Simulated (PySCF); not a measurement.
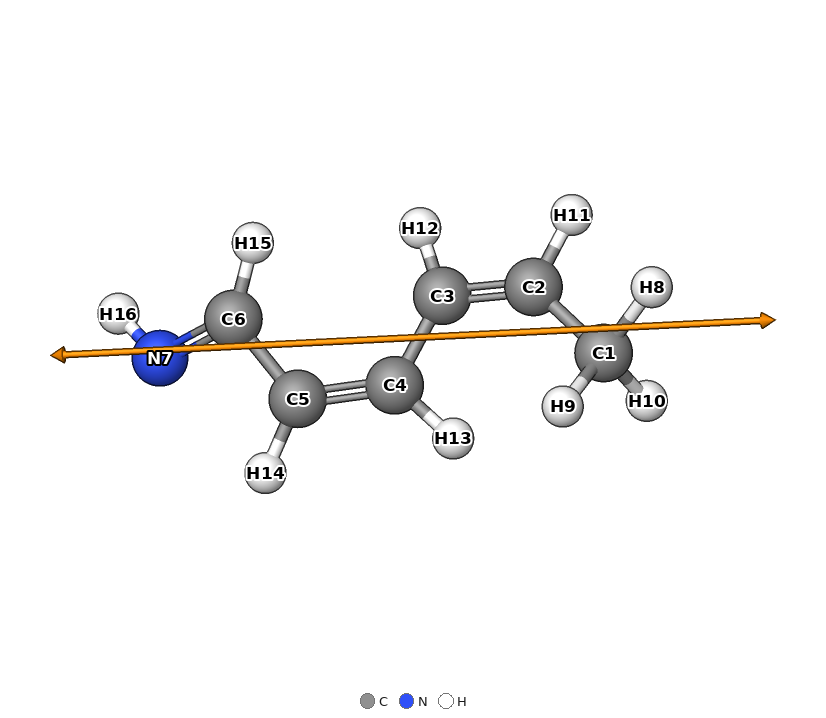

The double arrow shows the direction of the transition dipole to excited singlet state 1 (its length means nothing). Geometry: a distorted geometry made from a computed GFN2-xTB structure, not a minimum. Method: TDDFT B3LYP/def2-SVPD, vertical, gas phase, core orbitals frozen in the response (PySCF 2.14.0).

> How is the transition polarised?

Nearly parallel to the C2–C3 bond.

> Where does the transition lie, and how strong is it?

3.34 eV (371 nm), oscillator strength 0.31, mainly HOMO → LUMO (weight 0.84); transition dipole 4.96 D.

The TDDFT B3LYP/def2-SVPD run behind this (16 atoms in its input) took 34 s of wall time on one thread (processor not recorded).
